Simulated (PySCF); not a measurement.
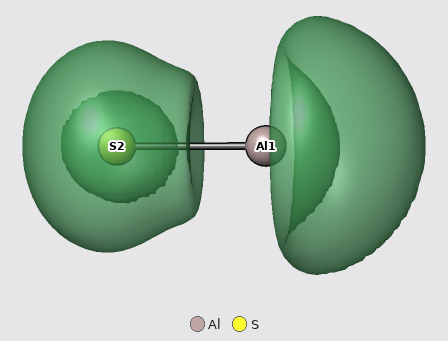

AlS (doublet). Isosurface of the ELF at 0.75 (green), seen from one side. Core shells and regions of very low density are left out.

Level of theory: PBE0/x2c-TZVPPall, spin-free X2C-1e, Gaussian nucleus, at a bond length of 2.039 Å (PySCF).

```xyz
2

Al    0.0000    0.0000   -1.1058
S     0.0000    0.0000    0.9332
```

What do the ELF domains correspond to?

Answer. The ELF exceeds this value in one lobe on Al, pointing away from the bonds (non-bonding electrons) and one region wrapped around S (its valence shell).

Values along some short contacts:
Al–S (2.04 Å): the ELF peaks at about 0.80 in the valence shell of S, 0.9 Å from its nucleus, and is about 0.75 at the midpoint.
